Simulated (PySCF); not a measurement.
**CH₃Cl₃Sn, SMILES `C[Sn](Cl)(Cl)Cl`: what the electrons do**

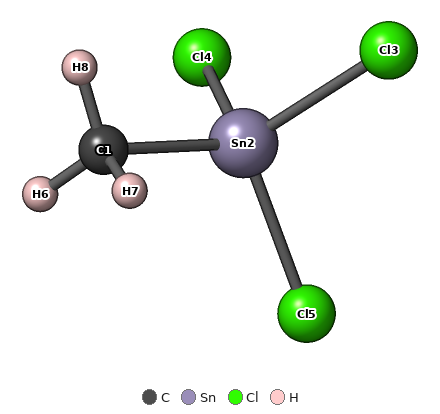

The molecule, with its atoms numbered as below. No frequency check shows the geometry to be a minimum.

Coordinates in Å:

```
C1       0.0057   -0.0024    2.4388
Sn2      0.0005    0.0000    0.2206
Cl3     -1.2197    1.7722   -0.6630
Cl4     -0.9277   -1.9401   -0.6651
Cl5      2.1427    0.1688   -0.6692
H6       0.5923   -0.8499    2.7632
H7       0.4523    0.9292    2.7641
H8      -1.0248   -0.0812    2.7662
```

Part 1: Bonding charge

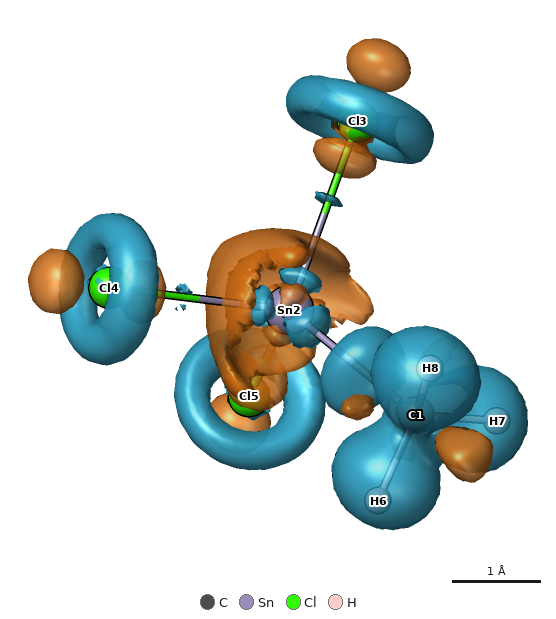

Deformation density (molecule less spherical, spin-averaged free atoms at the same positions), surfaces at ±0.06 e/Å³; light blue: gain, orange: loss.

Level of theory: PBE0/def2-SVP (PySCF), at a geometry from GFN2-xTB. Core potentials replace the inner electrons of Sn; spin–orbit coupling isn't included.

> How much density has each bond gained at its critical point, relative to the free atoms?

C1–H6, C1–H7 and C1–H8: +0.69 e/Å³ at the bond critical point (bond length 1.08 Å, Mayer order 1.0). C1–Sn2: +0.12 e/Å³ at the bond critical point (bond length 2.22 Å, Mayer order 0.9). Sn2–Cl5, Sn2–Cl3 and Sn2–Cl4: +0.01 e/Å³ at the bond critical point (bond length 2.33 Å, Mayer order 1.0). In all, 1.7 electrons gather in the regions of gain relative to the promolecule. A small or negative value marks a very polar bond, one between electron-rich atoms, whose free-atom densities already overlap strongly, a long bond to a heavier atom, or a closed-shell contact such as a hydrogen bond.

> Where do the Hirshfeld charges lie?

The highest Hirshfeld charge is on Sn2 (+0.52 e), the lowest on Cl3, Cl4 and Cl5 (−0.17 e).

Part 2: Bond critical points

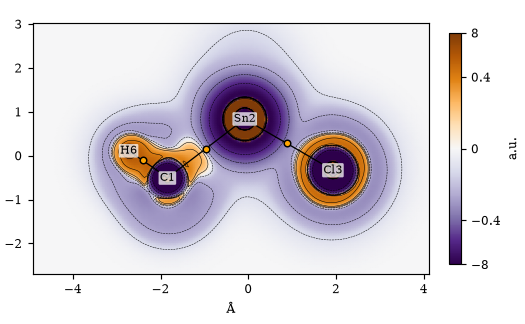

Negative Laplacian of the density (−∇²ρ) in the plane of C1, Sn2, Cl3 and H6 (orange positive, purple negative, colour scale in a.u., logarithmic beyond ±0.04), with bond paths and bond critical points (dots).

> At which bond critical points in this plane is charge locally concentrated, and at which depleted?

Concentrated (∇²ρ < 0): C1–H6 (−1.06 a.u.). Depleted (∇²ρ > 0): C1–Sn2 (+0.08 a.u., H = −0.034); Sn2–Cl3 (+0.21 a.u., H = −0.019).

> Where along C1–H6 does the critical point lie?

0.69 Å from C1 and 0.39 Å from H6.

Part 3: Local ionisation energy

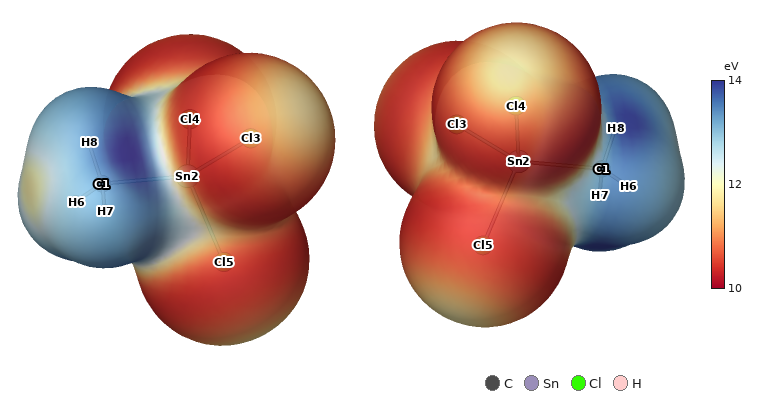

Average local ionisation energy on the surface of electron density 0.001 a.u. (back view left, front view right).

> Where are the most loosely bound electrons on this surface?

The lowest value is 10.3 eV, 2.1 Å from Cl4, and at like points elsewhere. For comparison, the highest occupied orbital lies at −8.9 eV.

> What volume does the surface enclose, and what is the dipole moment?

About 153 Å³; the dipole moment is 3.5 D.

Part 4: Excited states

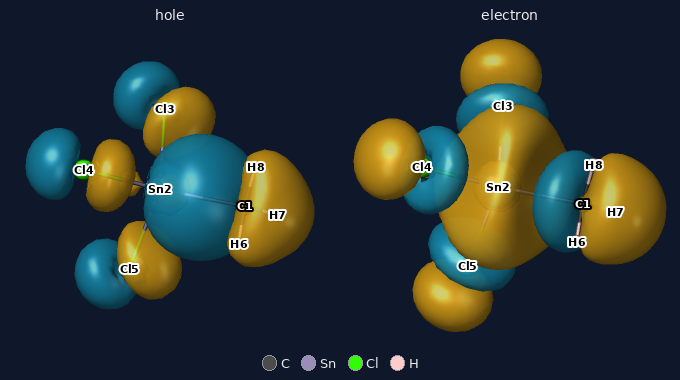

Leading natural transition orbital pair of T₁ (CIS triplet states); the surfaces enclose about 85 % of each orbital's density.

PySCF calculation, HF/def2-SVPD, gas phase; geometry: GFN2-xTB. Core potentials replace the inner electrons of Sn; spin–orbit coupling isn't included.

> Where does the state lie, and where do hole and electron sit?

5.63 eV (220 nm), spin-forbidden from the singlet ground state; the leading pair carries 94 %; hole on C1 (36 %), Sn2 (25 %) and Cl3, Cl4 and Cl5 (10 % each), electron on Sn2 (37 %), C1 (24 %) and Cl3, Cl4 and Cl5 (11 % each); their centroids lie 0.4 Å apart. In canonical orbitals it is mainly HOMO → LUMO (56 %). The HOMO–LUMO gap is 12.84 eV.

Part 5: In an electric field

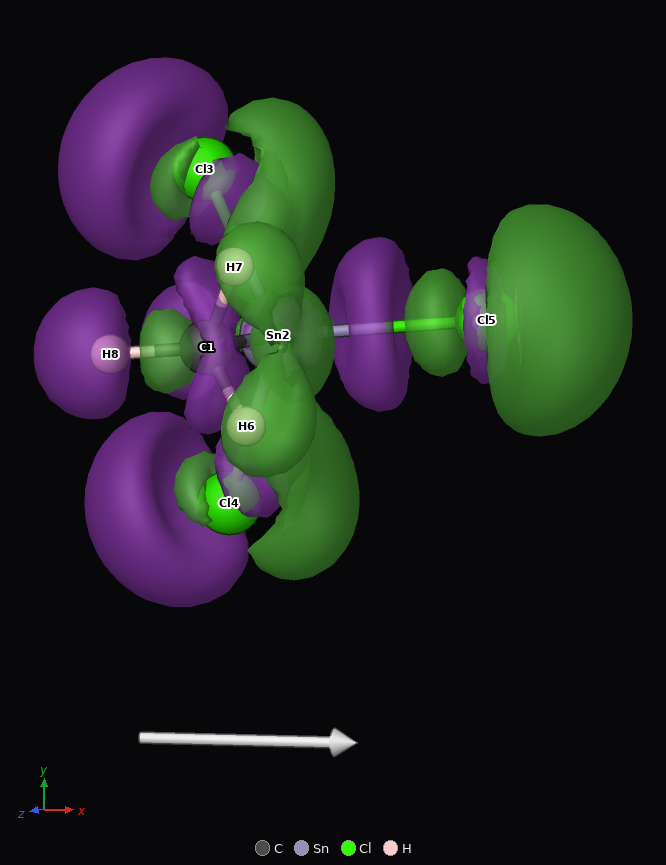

Change of the electron density in a uniform field of 0.41 V/Å along +x (arrow), surfaces at ±0.003 e/Å³ (purple: gain, green: loss).

Method: PBE0/def2-SVPD; geometry: GFN2-xTB; program: PySCF. Core potentials replace the inner electrons of Sn; spin–orbit coupling isn't included.

> What dipole is induced, and what polarisability does it imply?

The induced dipole is 1.91 D (along the field); α along this axis, from the fields in both directions, is 94 bohr³ (13.9 Å³).

> Which atoms gain and lose the most charge?

Electrons gather most on Cl3 (Hirshfeld charge changes by −0.029 e) and leave Cl5 most (+0.052 e); 0.152 electrons are displaced in all.

Part 6: Removing or adding an electron

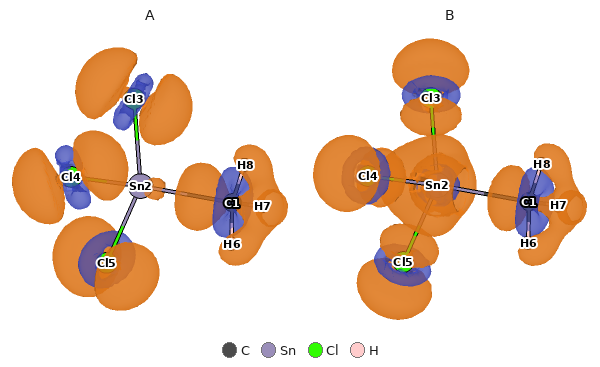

The two Fukui functions at ±0.02 e/Å³ (orange positive, blue negative).

Computed with PySCF, PBE/def2-SVP, geometry: GFN2-xTB. Core potentials replace the inner electrons of Sn; spin–orbit coupling isn't included.

> Which panel is f⁻ (electron removed) and which f⁺ (electron added)?

A is f⁻, B is f⁺. f⁻ (Hirshfeld-condensed) is largest on Cl3, Cl4 and Cl5 (0.23 each); the vertical ionisation energy is 10.20 eV. f⁺ (Hirshfeld-condensed) is largest on Sn2 (0.21) and Cl3, Cl4 and Cl5 (0.18 each); the vertical electron affinity is 0.27 eV (the stability of the anion's solution wasn't checked; the anion's highest orbital has positive energy, so this value and f⁺ depend on the basis).

> What chemical potential and hardness follow from the two energies?

μ = −(I + A)/2 = −5.23 eV and η = I − A = 9.93 eV.

The PySCF runs shown took 8.4 s, 73 s, 27 s and 4.2 min on 1 thread of Intel(R) Xeon(R) 6975P-C (Granite Rapids), with other jobs on the host.
